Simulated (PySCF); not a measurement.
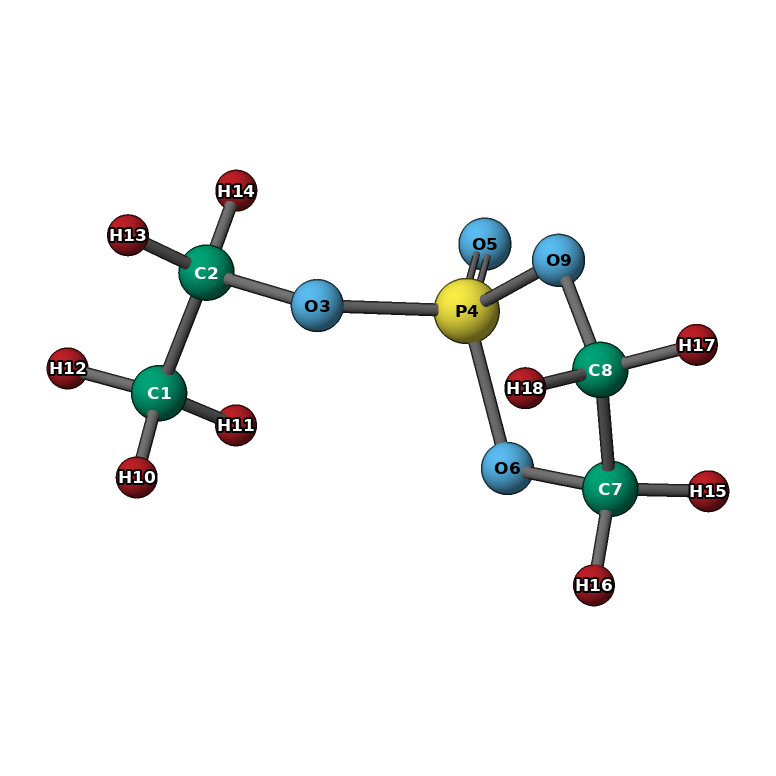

The questions are on ESP-fitted charges. The geometry was computed by an optimisation with PBE0-D3(BJ)/def2-SVP. No frequency run is at hand to confirm it as a minimum. Properties computed with PBE0/pcSseg-1 in chloroform (IEF-PCM) (PySCF 2.14.0).

Question: Which atom carries the highest charge (most positive or least negative)?

Answer: P4 (1.18 e).

Question: And the lowest?

Answer: O5 (−0.64 e).

Give the ESP-fitted charges atom by atom.

| atom | value (e) |
| --- | --- |
| C1 | −0.30 |
| C2 | 0.26 |
| O3 | −0.46 |
| P4 | 1.18 |
| O5 | −0.64 |
| O6 | −0.44 |
| C7 | 0.04 |
| C8 | 0.12 |
| O9 | −0.47 |
| H10 | 0.10 |
| H11 | 0.09 |
| H12 | 0.09 |
| H13 | 0.05 |
| H14 | 0.03 |
| H15 | 0.09 |
| H16 | 0.10 |
| H17 | 0.10 |
| H18 | 0.07 |

The PBE0/pcSseg-1 NMR shielding run behind this (18 atoms in its input) needed 37 s of wall time on one thread of Arm Neoverse V1, with a peak memory of 1.2 GiB. The host was shared with other jobs.
